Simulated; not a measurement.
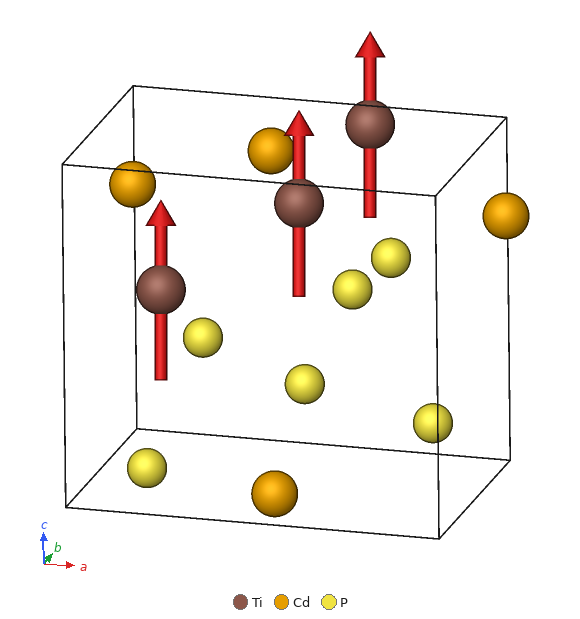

Shown here is a spheres-only view of the crystal, taken slightly off an axis. The edges of the simulation cell are marked. Arrows are the site magnetic moments above 0.25 μB (those induced on non-metal atoms are left out); longer means larger, and red and blue are up and down (without spin-orbit coupling the axis itself is arbitrary).

This is the lowest state found for TiCdP3. Electronic-structure method: DFT, PAW plane waves, PBEsol+U. Parameters: plane waves up to 420 eV, 3×3×4 k-mesh, Fermi-Dirac smearing of 0.1 eV, U_eff = 3.46 eV on Ti d, collinear spins.

Q: Which kind of magnetic order is this?

A: Ferromagnetic (within this cell). Site moments: 2 Ti +1.1 to +1.3 μB. The net spin moment of the whole cell is 3.0 μB, including what lies between the atoms and on sites without an arrow.

Note that this is a made-up disordered cell, and that it hasn't been relaxed. A calculation with the program used it as input.

At this level of theory the cell isn't at rest (force components up to 2.2 eV/Å), so its distances can differ from those at equilibrium, the more so the softer the solid, and its magnetic state may change on relaxation.

Time and hardware: the run behind this (10 atoms in its input) took 1.7 min of wall time on 2 threads (processor not recorded). The program was a development build.
